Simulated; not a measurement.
**Gap series from Al(110) / 3.5 Å vacuum / Al(110)**

Aim: how fast does the conductance fall with the vacuum gap, starting from Al(110) / 3.5 Å vacuum / Al(110)?

Method: plane-wave DFT, LDA, PAW files; density and current solved under bias between two reservoirs (Landauer), atoms on ideal sites.

### Step 1. The starting structure

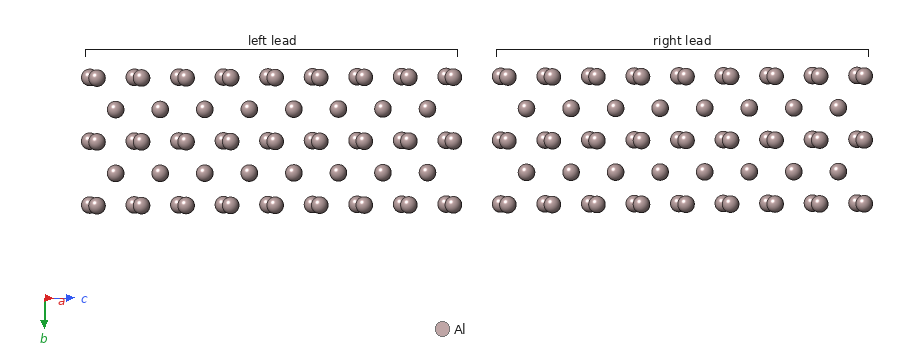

The starting structure, seen from the side, with the c axis across the page (aluminium light grey). 1×2×1 cells are drawn. Some periodic images of atoms are drawn too.

The cell holds 34 atoms: 34 Al. Its edges and angles: a = 2.862 Å, b = 4.048 Å, c = 63.298 Å, α = 90.0°, β = 90.0°, γ = 90.0°. It derives from Al. Regions: left lead, 17 atoms (17 Al); right lead, 17 atoms (17 Al). Vacuum lies along c.

### Step 2. The sweep at 3.5 Å

The density is solved on a 7×5 mesh with one point along the slab's normal, since vacuum closes the cell; the transmission takes a finer 14×10 mesh, because tunnelling weighs small parts of the zone. The current is taken at 300 K, and the energy step of 0.036 eV resolves that Fermi function; the density is filled with the wider smearing of 0.1 eV, which the coarser mesh needs. The outer part of each lead acts as a reservoir.

The input, input.yaml:

```yaml
crystal:
  lattice:
    - [2.862347037, 0.0, 0.0]
    - [0.0, 4.04797, 0.0]
    - [0.0, 0.0, 63.2975525926]
  atoms:
    - { symbol: Al, position: [0.0, 0.0, 0.1105887939] }
    - { symbol: Al, position: [0.5, 0.5, 0.1331990444] }
    - { symbol: Al, position: [0.0, 0.0, 0.1558092949] }
    - { symbol: Al, position: [0.5, 0.5, 0.1784195454] }
    - { symbol: Al, position: [0.0, 0.0, 0.2010297958] }
    - { symbol: Al, position: [0.5, 0.5, 0.2236400463] }
    - { symbol: Al, position: [0.0, 0.0, 0.2462502968] }
    - { symbol: Al, position: [0.5, 0.5, 0.2688605472] }
    - { symbol: Al, position: [0.0, 0.0, 0.2914707977] }
    - { symbol: Al, position: [0.5, 0.5, 0.3140810482] }
    - { symbol: Al, position: [0.0, 0.0, 0.3366912987] }
    - { symbol: Al, position: [0.5, 0.5, 0.3593015491] }
    - { symbol: Al, position: [0.0, 0.0, 0.3819117996] }
    - { symbol: Al, position: [0.5, 0.5, 0.4045220501] }
    - { symbol: Al, position: [0.0, 0.0, 0.4271323006] }
    - { symbol: Al, position: [0.5, 0.5, 0.449742551] }
    - { symbol: Al, position: [0.0, 0.0, 0.4723528015] }
    - { symbol: Al, position: [0.0, 0.0, 0.5276471985] }
    - { symbol: Al, position: [0.5, 0.5, 0.550257449] }
    - { symbol: Al, position: [0.0, 0.0, 0.5728676994] }
    - { symbol: Al, position: [0.5, 0.5, 0.5954779499] }
    - { symbol: Al, position: [0.0, 0.0, 0.6180882004] }
    - { symbol: Al, position: [0.5, 0.5, 0.6406984509] }
    - { symbol: Al, position: [0.0, 0.0, 0.6633087013] }
    - { symbol: Al, position: [0.5, 0.5, 0.6859189518] }
    - { symbol: Al, position: [0.0, 0.0, 0.7085292023] }
    - { symbol: Al, position: [0.5, 0.5, 0.7311394528] }
    - { symbol: Al, position: [0.0, 0.0, 0.7537497032] }
    - { symbol: Al, position: [0.5, 0.5, 0.7763599537] }
    - { symbol: Al, position: [0.0, 0.0, 0.7989702042] }
    - { symbol: Al, position: [0.5, 0.5, 0.8215804546] }
    - { symbol: Al, position: [0.0, 0.0, 0.8441907051] }
    - { symbol: Al, position: [0.5, 0.5, 0.8668009556] }
    - { symbol: Al, position: [0.0, 0.0, 0.8894112061] }
kpoints:
  mp_grid: { grid: [7, 5, 1] }
hamiltonian:
  xc: lda
scf:
  occupations: { method: fermi_dirac, width: 0.1 }
  max_iter: 80
output:
  current_voltage:
    leads: [[7, 9], [24, 26]]
    bias: [0.25, 0.5, 1.0]
    kmesh: [14, 10]
    de: 0.036
    electrode_ends: [16, 17]
  write_potential: true
  write_density: true
  volumetric_format: npy
  elf: true
```

Command:

```sh
$ dft run input.yaml --threads 8 --pin off --max-ram 14336MiB --backend cpu --events-out ev --progress --plain --runs-dir out
```

Numbers of over 12 decimals in the logs are rounded to 6 here.

The program printed:

```text
Engine: dft, aarch64-unknown-linux-gnu
Pseudopotentials: kind: paw
Pseudopotential: Al, paw, valence charge 3, recommended cutoff 420 eV (normal), Al.paw
Functional definition: SPW92
  exchange = slater_x
  correlation = pw_c
Crystal: 34 atoms, lattice volume = 733.409 Å³
Basis set: ecut = 420 eV, 14363 PW (Γ)
Bands: 85, of which v1, the nominal top of the filled ones, is band 51 counted from 1 (50 counted from 0)
Symmetry: 8 space group operations
Space group: Pmmm (ITA 47), of the structure as read, at distance tolerance 9.0e-5 Å
k-points: 12 of 35
Non-local potential: Al, projectors of the file, l = 0: 2, l = 1: 2, l = 2: 1
PAW form: soft (Blöchl's): semilocal exchange-correlation on the pseudo side does not see the compensation charge
PAW frozen core: Al, regenerated for the run's functional, and the local potential with it (the file was generated under x = pbe(κ = 0.804, μ = 0.219515), c = pbe(β = 0.066725))
PAW one-centre angular grid: Al, 110 points (default); XC on 64 Gauss nodes
Initial density: superposition of atomic densities (neutral atoms: chi_scale 0, normalization atom), corrected by the library's trained network
Initial wavefunctions: pseudopotential atomic-orbital guess
Functional: x = slater, c = lda
SCF iter   1: F=—  HF=-17435.108831 eV  |F-HF|=—  |Δ(HF+E_count)|=         —  Δρ=3.24e-3  dr2=8.94e-1  ethr=1.77e-3  ⟨swp⟩=11.2  Hψ=6301  notcnv=0  defer=26
preconditioner: auto → LDOS  [metal: Δε(μ)=0.051 eV  Ē_g=6.653 eV  σ=0.100 eV  W_gap=0.13  n_scr=88 (ndim 8)  ℏωp=13.8 eV  f_vac=0.159  D(μ)=12.87/eV (n_scr^D=68)  β→1.0]
SCF iter   2: F=—  HF=-17435.070427 eV  |F-HF|=—  |Δ(HF+E_count)|=   3.84e-2  Δρ=5.77e-4  dr2=1.96e-2  ethr=8.77e-4  ⟨swp⟩=2.2  Hψ=1200  notcnv=0  defer=40
SCF iter   3: F=—  HF=-17435.072000 eV  |F-HF|=—  |Δ(HF+E_count)|=   1.57e-3  Δρ=1.35e-4  dr2=9.12e-4  ethr=1.92e-5  ⟨swp⟩=2.1  Hψ=1390  notcnv=0  defer=40
SCF iter   4: F=—  HF=-17435.072007 eV  |F-HF|=—  |Δ(HF+E_count)|=   7.13e-6  Δρ=2.81e-5  dr2=2.27e-5  ethr=8.94e-7  ⟨swp⟩=2.2  Hψ=1427  notcnv=0  defer=40
SCF iter   5: F=—  HF=-17435.072101 eV  |F-HF|=—  |Δ(HF+E_count)|=   9.38e-5  Δρ=7.91e-6  dr2=1.34e-6  ethr=2.22e-8  ⟨swp⟩=2.6  Hψ=1704  notcnv=0  defer=39
SCF iter   6: F=—  HF=-17435.072101 eV  |F-HF|=—  |Δ(HF+E_count)|=  2.07e-10  Δρ=2.83e-6  dr2=2.65e-7  ethr=9.80e-11  ⟨swp⟩=33.1  Hψ=5952  notcnv=0
SCF iter   7: F=-17435.072101 eV  HF=-17435.072101 eV  |F-HF|=1.83e-8  |Δ(HF+E_count)|=   2.04e-8  Δρ=8.46e-7  dr2=2.51e-8  ethr=9.80e-11  ⟨swp⟩=4.0  Hψ=1836  notcnv=0
SCF 1 converged in 7 iterations: F = -17435.072101 eV  dr2 = 2.51e-8
  greatest PAW one-centre occupation: 0.494 electrons in one spin orbital (limit 2), on the Al atom at site 33 (counted from 0), in its partial waves of l = 0
bias +0 V, iteration  1: dr2 1.35e-2 eV, mean Fermi level 4.9618 eV
bias +0 V, iteration  2: dr2 3.19e-4 eV, mean Fermi level 4.9611 eV
bias +0 V, iteration  3: dr2 1.46e-5 eV, mean Fermi level 4.9609 eV
bias +0 V, iteration  4: dr2 3.57e-7 eV, mean Fermi level 4.9608 eV
bias +0 V, iteration  5: dr2 2.66e-8 eV, mean Fermi level 4.9607 eV
bias +0.25 V, iteration  1: dr2 2.37e1 eV, mean Fermi level 4.9576 eV
bias +0.25 V, iteration  2: dr2 2.06e-1 eV, mean Fermi level 4.9620 eV
bias +0.25 V, iteration  3: dr2 1.52e-3 eV, mean Fermi level 4.9626 eV
bias +0.25 V, iteration  4: dr2 1.01e-5 eV, mean Fermi level 4.9626 eV
bias +0.25 V, iteration  5: dr2 5.96e-6 eV, mean Fermi level 4.9626 eV
bias +0.25 V, iteration  6: dr2 4.47e-7 eV, mean Fermi level 4.9626 eV
bias +0.25 V, iteration  7: dr2 5.21e-8 eV, mean Fermi level 4.9626 eV
bias +0.5 V, iteration  1: dr2 3.15e-2 eV, mean Fermi level 4.9650 eV
bias +0.5 V, iteration  2: dr2 7.12e-4 eV, mean Fermi level 4.9651 eV
bias +0.5 V, iteration  3: dr2 2.19e-5 eV, mean Fermi level 4.9650 eV
bias +0.5 V, iteration  4: dr2 9.83e-7 eV, mean Fermi level 4.9650 eV
bias +0.5 V, iteration  5: dr2 1.49e-7 eV, mean Fermi level 4.9650 eV
bias +0.5 V, iteration  6: dr2 1.06e-8 eV, mean Fermi level 4.9650 eV
bias +1 V, iteration  1: dr2 2.19e-1 eV, mean Fermi level 4.9703 eV
bias +1 V, iteration  2: dr2 2.18e-2 eV, mean Fermi level 4.9698 eV
bias +1 V, iteration  3: dr2 4.95e-4 eV, mean Fermi level 4.9694 eV
bias +1 V, iteration  4: dr2 1.48e-5 eV, mean Fermi level 4.9693 eV
bias +1 V, iteration  5: dr2 1.56e-6 eV, mean Fermi level 4.9694 eV
bias +1 V, iteration  6: dr2 3.05e-7 eV, mean Fermi level 4.9694 eV
bias +1 V, iteration  7: dr2 7.87e-9 eV, mean Fermi level 4.9694 eV
transmission: 140 of 1392 steps passed
transmission: 285 of 1392 steps passed
[...]
transmission: 1392 of 1392 steps passed
WARN: The output density's exchange-correlation potential varies sharply where the density is thin. Do not read a vacuum level from v_tot or v_xc, or from such a field of the output density. On a cell that repeats whose density bears no net charge and no dipole along the vacuum's axis use v_es (v_loc + v_h of the components); under efield.dipole_correction with no amplitude use v_es + v_field, which holds any externa [...]
SCF converged after 7 iterations
Free energy (F): -17435.072101 eV
Harris-Foulkes:  -17435.072101 eV  (|F-HF|=1.83e-8)
Internal energy: -17434.638568 eV  (E = F + TS)
E sigma→0 (E₀):  -17434.855334 eV
Entropy (-TS):   -0.433533 eV (-12.751 meV/atom)
Fermi energy:    4.960733 eV
--- Per-component energies (eV) ---
  E_band       = 69.839628
  E_kinetic    = 759.284236
  E_local      = -28720.071054  (includes V_loc(G=0)·N_el)
  E_nonlocal   = 373.671264
  E_hartree    = 14387.203190
  E_xc         = -1327.471017
  E_vxc        = -983.247238  (∫ρ·V_xc dr)
  E_paw        = -15069.032337  (= ΣΔE_a)
  E_vpaw       = -134.217616  (= ΣTr[D̂ρ^β])
  E_aug_tail   = -0.000135  (compensation charges beyond the density's cutoff)
  E_ewald      = 12159.882923
  E_core_change = 1.894362  (= ΣΔE_core)
  E_smearing   = -0.433533  (= −TS)
  E_closure    = -0.000000  (closes the sum)
  Σ components = -17435.072101   (vs F -17435.072101, Δ=0.00e0)
--- Band table (eV; the first three rows and the last of 12) ---
  k-point 0: bands = [... 47 lower, 4.3372, 4.7090, 4.7181, 4.7296, 4.8183, 5.0509, 5.4666, 5.4756, ... 30 higher]
  k-point 1: bands = [... 47 lower, 5.1564, 5.2326, 5.7142, 6.1319, 6.2891, 6.4758, 6.5673, 6.5676, ... 30 higher]
  k-point 2: bands = [... 47 lower, 4.4662, 4.5517, 4.8595, 5.3917, 5.7242, 5.7344, 6.1087, 6.5941, ... 30 higher]
  k-point 11: bands = [... 47 lower, 3.0977, 3.2537, 3.2597, 3.5390, 3.6214, 3.6216, 3.6537, 3.6549, ... 30 higher]
--- Current–voltage curve ---
  leads      : [7, 9] from 7.00 to 29.90 and [24, 26] from 33.40 to 56.30 Å, reservoirs outside 21.57 and 41.73
  electrodes : end at 29.90 and 33.40 Å
  density    : 152 bands, filled at a thermal energy of 1.000e-1 eV; current at 300 K
  bias (V)   current (A)   every other point   every other energy   edges, levels   drop (V)   electrons moved   misfit (meV)   iterations
        +0      0.0000e0            0.0000e0             0.0000e0        0.0000e0     +0.000            0.00e0           27.3   5
     +0.25     1.3828e-5           1.3469e-5            1.3846e-5       7.3061e-9     +0.175           3.16e-3           32.4   7
      +0.5     2.6077e-5           2.4881e-5            2.6068e-5       4.4056e-8     +0.361           7.50e-3           36.5   6
        +1     4.9163e-5           4.8769e-5            4.9142e-5       1.1164e-8     +0.750           1.84e-2           40.0   7
  At 0 V the conductance is 5.8837e-5 S, 5.0780e14 S/m².
```

It took 6.9 min on 8 threads of Arm Neoverse V1, shared host; peak memory 5.7 GiB.

Numbers from this step:

| Item | Value |
| --- | --- |
| free energy | -17435.0721 eV |
| energy at zero smearing | -17434.8553 eV |
| Fermi energy | 4.961 eV |
| conductance at 0 V | 5.08e14 S/m² |
| conductance at 0 V per cell | 0.7594 G₀ |
| current at 0.25 V | 1.38e-5 A |
| voltage drop at 0.25 V | 0.1748 V |
| current at 0.5 V | 2.61e-5 A |
| voltage drop at 0.5 V | 0.3613 V |
| current at 1 V | 4.92e-5 A |
| voltage drop at 1 V | 0.7498 V |
| cell area | 11.59 Å² |
| I/V at the lowest positive bias, per cell | 0.7139 G₀ |

Cell area 11.587 Å². Table of current through one cell, I by bias:

```tsv
bias (V)	current through one cell, I (μA)
0.000	0
0.250	13.8
0.500	26.1
1.000	49.2
```

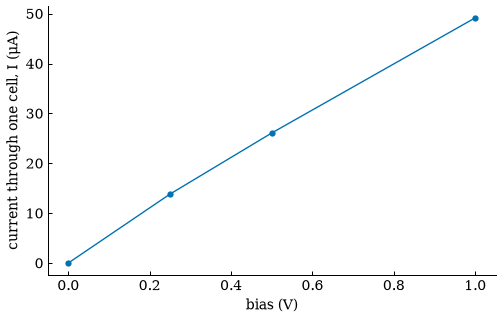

Current through one cell, I against bias.

Curves for up to five of the biases; the window between the two Fermi levels is ±V/2. The transmission per spin, zone mean by energy, zero at the mean Fermi level; read off at these points:

```tsv
energy (eV)	0 V	0.25 V	0.5 V	1 V
-0.60	-	-	-	0.580
-0.40	-	-	0.626	0.613
-0.29	-	0.698	0.636	0.645
-0.25	0.691	0.701	0.659	0.645
-0.20	0.704	0.674	0.669	0.631
0.00	0.770	0.711	0.674	0.615
0.14	0.830	0.760	0.662	0.611
0.20	0.814	0.766	0.685	0.634
0.32	-	0.768	0.769	0.652
0.40	-	-	0.711	0.703
0.60	-	-	-	0.729
```

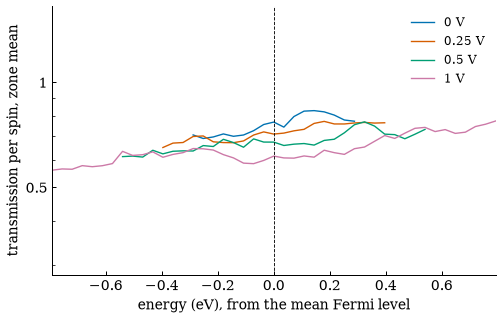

Transmission per spin, zone mean against energy.

The open channels of the leads at 0 V, zone mean by energy, zero at the Fermi level:

```tsv
energy (eV)	channels left	channels right
-0.288	2.11	2.11
-0.252	2.12	2.12
-0.216	2.15	2.15
-0.180	2.18	2.18
-0.144	2.12	2.12
-0.108	2.14	2.14
-0.072	2.16	2.16
-0.036	2.16	2.16
0.000	2.34	2.34
0.036	2.34	2.34
0.072	2.34	2.34
0.108	2.36	2.36
0.144	2.36	2.36
0.180	2.38	2.38
0.216	2.29	2.29
0.252	2.36	2.36
0.288	2.25	2.25
```

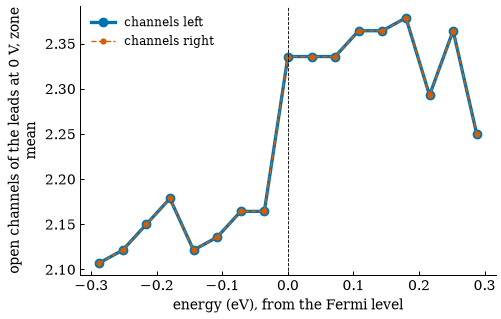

Open channels of the leads at 0 V, zone mean, plotted against energy.

Table of Hartree potential energy less that at 0 V, planar mean by z:

```tsv
z (Å)	0.25 V (eV)	0.5 V (eV)	1 V (eV)
0	-0.00572	-0.00973	-0.00795
5	0.107	0.216	0.441
10	0.119	0.240	0.483
15	0.104	0.213	0.436
20	0.0902	0.184	0.380
25	0.0851	0.176	0.370
30	0.0655	0.137	0.285
35	-0.0641	-0.141	-0.324
40	-0.0787	-0.165	-0.353
45	-0.0916	-0.185	-0.380
50	-0.112	-0.224	-0.449
55	-0.120	-0.240	-0.481
60	-0.0817	-0.162	-0.314
```

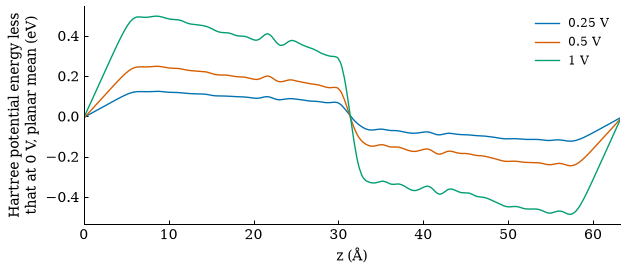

Hartree potential energy less that at 0 V, planar mean against z.

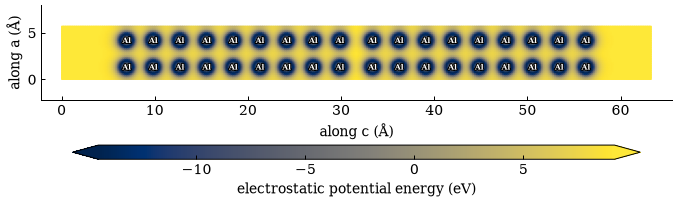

Electrostatic potential energy in the ca plane at fractional y = 0.000, with atoms of Al within 0.2 Å of it. With pseudopotentials it is smooth inside the atoms' cores, unlike the true potential. The map starts off the cell's origin, so that atoms lie inside it.

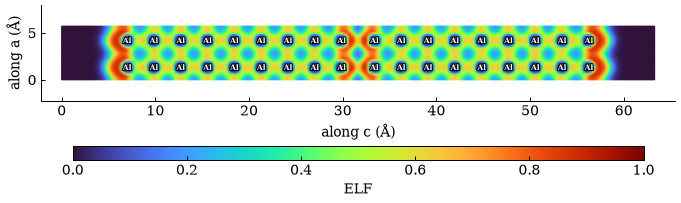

ELF in the ca plane at fractional y = 0.000, with atoms of Al within 0.2 Å of it. It is the smooth field of the valence electrons, not physical close to the nuclei. The map starts off the cell's origin, so that atoms lie inside it.

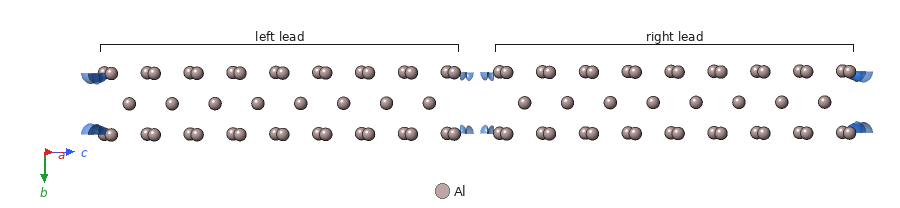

Surface of ELF = 0.81.

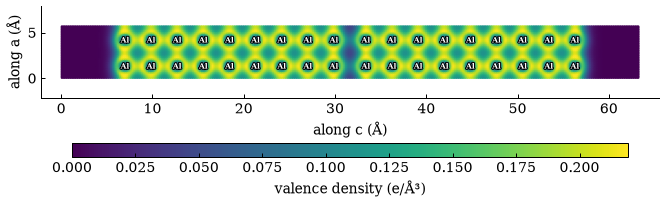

Valence density in the ca plane at fractional y = 0.000, with atoms of Al within 0.2 Å of it. It is the smooth field of the valence electrons, not physical close to the nuclei. The map starts off the cell's origin, so that atoms lie inside it.

I/V at 0.25 V is 0.7139 G0 per cell.

By hand: at 1 V the transmission averages 0.632 per spin between −V/2 and V/2, so I ≈ G0 T V = 7.748×10⁻⁵ S × 0.632 × 1 V = 4.9e-5 A, against 4.9e-5 A from the program's sum.

### Step 3. Gap of 4.5 Å, plane to plane

The electrodes are moved to 4.5 Å; the physical settings stay.

The cell differs from the one that the last finished run ended in (c 63.298 → 64.298 Å).

The input, input.yaml:

```yaml
crystal:
  lattice:
    - [2.862347037, 0.0, 0.0]
    - [0.0, 4.04797, 0.0]
    - [0.0, 0.0, 64.2975525926]
  atoms:
    - { symbol: Al, position: [0.0, 0.0, 0.1088688405] }
    - { symbol: Al, position: [0.5, 0.5, 0.1311274408] }
    - { symbol: Al, position: [0.0, 0.0, 0.153386041] }
    - { symbol: Al, position: [0.5, 0.5, 0.1756446412] }
    - { symbol: Al, position: [0.0, 0.0, 0.1979032414] }
    - { symbol: Al, position: [0.5, 0.5, 0.2201618417] }
    - { symbol: Al, position: [0.0, 0.0, 0.2424204419] }
    - { symbol: Al, position: [0.5, 0.5, 0.2646790421] }
    - { symbol: Al, position: [0.0, 0.0, 0.2869376423] }
    - { symbol: Al, position: [0.5, 0.5, 0.3091962425] }
    - { symbol: Al, position: [0.0, 0.0, 0.3314548428] }
    - { symbol: Al, position: [0.5, 0.5, 0.353713443] }
    - { symbol: Al, position: [0.0, 0.0, 0.3759720432] }
    - { symbol: Al, position: [0.5, 0.5, 0.3982306434] }
    - { symbol: Al, position: [0.0, 0.0, 0.4204892437] }
    - { symbol: Al, position: [0.5, 0.5, 0.4427478439] }
    - { symbol: Al, position: [0.0, 0.0, 0.4650064441] }
    - { symbol: Al, position: [0.0, 0.0, 0.5349935559] }
    - { symbol: Al, position: [0.5, 0.5, 0.5572521561] }
    - { symbol: Al, position: [0.0, 0.0, 0.5795107563] }
    - { symbol: Al, position: [0.5, 0.5, 0.6017693566] }
    - { symbol: Al, position: [0.0, 0.0, 0.6240279568] }
    - { symbol: Al, position: [0.5, 0.5, 0.646286557] }
    - { symbol: Al, position: [0.0, 0.0, 0.6685451572] }
    - { symbol: Al, position: [0.5, 0.5, 0.6908037575] }
    - { symbol: Al, position: [0.0, 0.0, 0.7130623577] }
    - { symbol: Al, position: [0.5, 0.5, 0.7353209579] }
    - { symbol: Al, position: [0.0, 0.0, 0.7575795581] }
    - { symbol: Al, position: [0.5, 0.5, 0.7798381583] }
    - { symbol: Al, position: [0.0, 0.0, 0.8020967586] }
    - { symbol: Al, position: [0.5, 0.5, 0.8243553588] }
    - { symbol: Al, position: [0.0, 0.0, 0.846613959] }
    - { symbol: Al, position: [0.5, 0.5, 0.8688725592] }
    - { symbol: Al, position: [0.0, 0.0, 0.8911311595] }
kpoints:
  mp_grid: { grid: [7, 5, 1] }
hamiltonian:
  xc: lda
scf:
  occupations: { method: fermi_dirac, width: 0.1 }
  max_iter: 80
output:
  current_voltage:
    leads: [[7, 9], [24, 26]]
    bias: [0.25, 0.5, 1.0]
    kmesh: [14, 10]
    de: 0.036
    electrode_ends: [16, 17]
  write_potential: true
  write_density: true
  volumetric_format: npy
```

The program printed:

```text
[...]
Crystal: 34 atoms, lattice volume = 744.996 Å³
Basis set: ecut = 420 eV, 14619 PW (Γ)
Bands: 85, of which v1, the nominal top of the filled ones, is band 51 counted from 1 (50 counted from 0)
Symmetry: 8 space group operations
[...]
k-points: 12 of 35
[...]
k-point 2: bands = [... 47 lower, 4.2605, 4.4891, 4.6156, 5.3088, 5.4943, 5.6716, 5.8393, 6.4831, ... 30 higher]
  k-point 11: bands = [... 47 lower, 2.9557, 3.1210, 3.1222, 3.4558, 3.4765, 3.4950, 3.5044, 3.5335, ... 30 higher]
--- Current–voltage curve ---
[...]
electrodes : end at 29.90 and 34.40 Å
  density    : 153 bands, filled at a thermal energy of 1.000e-1 eV; current at 300 K
[...]
At 0 V the conductance is 2.2943e-5 S, 1.9802e14 S/m².
[key lines of the parts left out:]
SCF converged after 7 iterations
Free energy (F): -17434.726927 eV
Fermi energy:    4.830601 eV
```

Run time: 6.9 min. Hardware: 8 threads; peak memory 5.6 GiB; 46 min of CPU time.

Numbers from this step:

```
free energy                               : -17434.7269 eV
energy at zero smearing                   : -17434.5084 eV
Fermi energy                              : 4.831 eV
conductance at 0 V                        : 1.98e14 S/m²
conductance at 0 V per cell               : 0.2961 G₀
current at 0.25 V                         : 4.88e-6 A
voltage drop at 0.25 V                    : 0.2223 V
current at 0.5 V                          : 8.62e-6 A
voltage drop at 0.5 V                     : 0.4562 V
current at 1 V                            : 1.61e-5 A
voltage drop at 1 V                       : 0.9255 V
I/V at the lowest positive bias, per cell : 0.2520 G₀
```

Cell area 11.587 Å². Table of current through one cell, I by bias:

```tsv
bias (V)	current through one cell, I (μA)
0.000	0
0.250	4.88
0.500	8.62
1.000	16.1
```

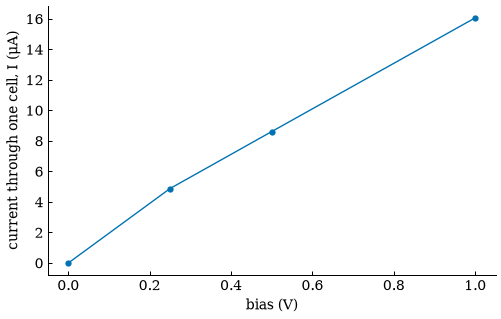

Current through one cell, I against bias.

I/V at 0.25 V is 0.2520 G0 per cell, against 0.7139 at 3.5 Å.

[end of part 1 of 2]

[Logs are printed without paths, hosts, clocks, repeated set-up lines and the standing remarks that a program may print on its own settings, such as how far it seeks lower states.]

[Hosts, paths, dates, database ids (printed as entryN), source tags and the programs' standing remarks are cut or masked in the printed files.]
